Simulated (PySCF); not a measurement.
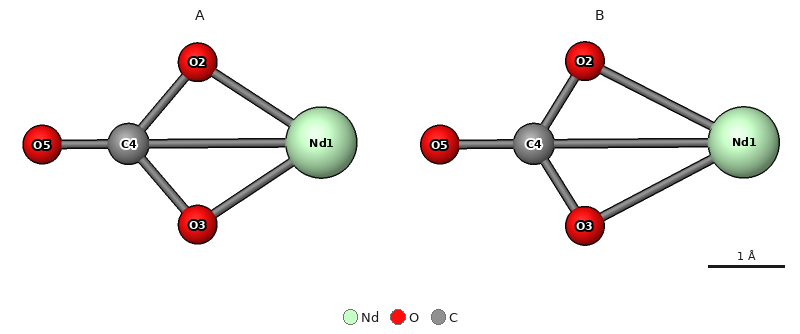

Two geometries of NdCO3 (charge +2), drawn at one scale. One is the start of a relaxation, the other its converged end. A ball-and-stick model, seen face on.

Theory: RKS PBE0, Nd lcecp-2-SVP with ECP48, O def2-SVP, C def2-SVP; non-relativistic Hamiltonian with scalar-relativistic core potentials; density fitting (PySCF). (symmetry kept (C2v))

### Which geometry has the lower energy?

Structure A is the relaxed one. The largest move after the best rigid fit is that of Nd1, 0.30 Å. By element the largest moves are Nd 0.30 Å, O 0.17 Å, C 0.07 Å. Near-neighbour distances that change, for instance: Nd1–O2 2.383 → 1.971 Å, Nd1–C4 2.793 → 2.565 Å, O2–C4 1.293 → 1.422 Å, C4–O5 1.250 → 1.149 Å. Among the angles between lasting bonds that change: O2–C4–O3 116.6° → 99.4°, O2–Nd1–O3 55.0° → 66.8°, O2–C4–O5 121.7° → 130.3°. After 8 geometry steps the energy has fallen by 2.825 eV. The largest force component goes from 6.8 to 0.0011 eV/Å.

Time and hardware: the PySCF run behind this (5 atoms in its input) took 48 s of wall time on 2 threads of Arm Neoverse V1. The host was shared with other jobs.
